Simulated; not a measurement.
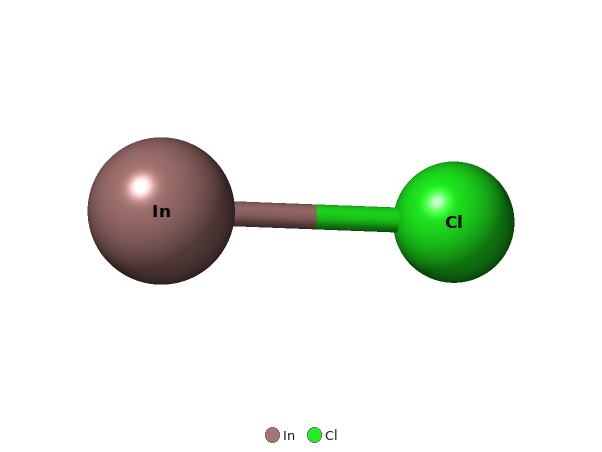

Computed geometry: PBE0-D4/def2-TZVP optimisation. Properties computed with RKS PBE0-D4/def2-TZVP, core potentials on In.

### What is the harmonic zero-point energy?

1.9 kJ/mol.

### Estimate the dipole moment.

3.48 D.

Timing: the PBE0-D4/def2-TZVP vibrational analysis behind this (2 atoms in its input) took 12 s of wall time on 2 threads of Arm Neoverse V2. The host was shared, and the program was a development build.
